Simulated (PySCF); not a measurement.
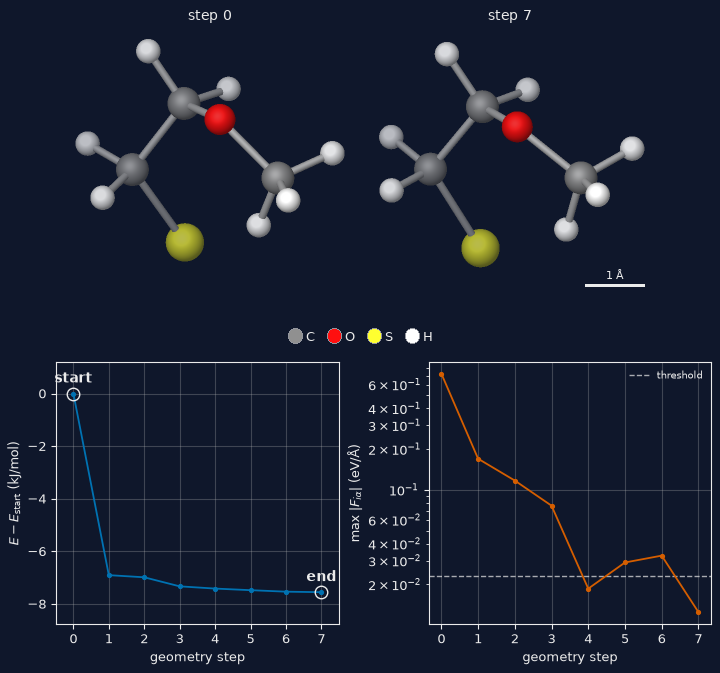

First and last geometry of a relaxation of C3H7OS (charge −1), with the history of the run. The picture is a ball-and-stick view, seen from a free direction.

The start comes from GFN2-xTB.

Theory: PBE0-D3(BJ)/def2-SVP geometry optimisation, gas phase (PySCF 2.14.0, density-fitted response routines). 

What do the curves and the structures tell?

Answer. It converged. The energy falls by 7.56 kJ/mol in 7 geometry steps. The largest force component goes from 0.72 to 0.012 eV/Å. An H atom moves most after the best rigid fit: 0.25 Å. Largest moves by element: H 0.25 Å, O 0.14 Å, S 0.13 Å, C 0.07 Å. Near-neighbour distances that change, for instance: C–H 1.091 → 1.105 Å, C–O 1.413 → 1.401 Å, C–S 1.811 → 1.816 Å. Among the angles between lasting bonds that change: H–C–H 108.0° → 104.9°, S–C–H 109.6° → 112.6°, C–C–H 108.9° → 105.9°.

```csv
step,"E − E(0), kJ/mol","largest force component, eV/Å"
0,0.00,0.7233
1,-6.91,0.1700
2,-6.99,0.1172
3,-7.33,0.0764
4,-7.42,0.0186
5,-7.48,0.0291
6,-7.54,0.0327
7,-7.56,0.0125
```

Limits of the set-up: the basis has no diffuse functions, which an anion needs.

The PBE0-D3(BJ)/def2-SVP geometry optimisation behind this (12 atoms in its input) took 31 s of wall time on one thread (processor not recorded).
